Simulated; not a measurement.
```xyz
10
charge 0, multiplicity 1
C    -0.3470   -0.4878   -1.5892
C    -0.1018   -1.3797   -0.6409
S     0.2129   -1.1637    1.0768
Si    0.2794    0.9194    1.3925
Cl    0.6970    1.1056    3.3682
Cl   -1.4826    1.8511    0.9899
Cl    1.7243    1.8428    0.3026
H    -0.5163   -0.8283   -2.6036
H    -0.3915    0.5796   -1.4173
H    -0.0745   -2.4388   -0.8789
```

Work out the structure from the coordinates.

The molecule is C₂H₃Cl₃SSi. SMILES: `C=CS[Si](Cl)(Cl)Cl`. It has no ring. Among its groups: alkene. Coordination: 2 C trigonal planar; 1 S bent; 1 Si tetrahedral.

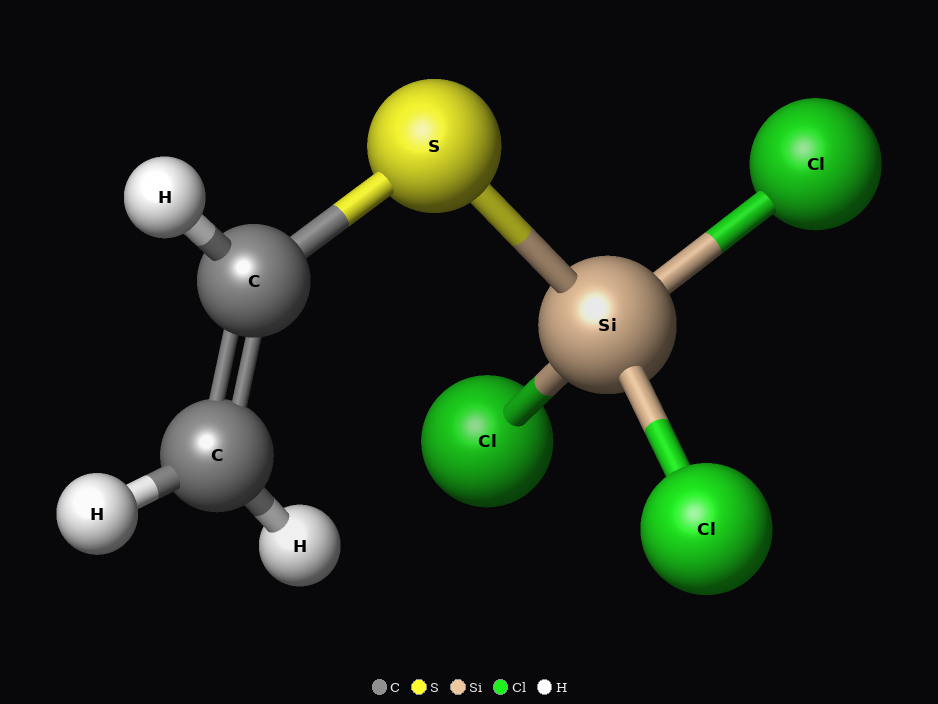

Figure made from data computed with an electronic-structure code.

Cost: the PBE0-D4/def2-TZVPP single point behind this (10 atoms in its input) took 6 s of wall time on one NVIDIA H100 GPU, with 2 threads of AMD EPYC 7R13. The host and GPU were shared, and the program was a development build.
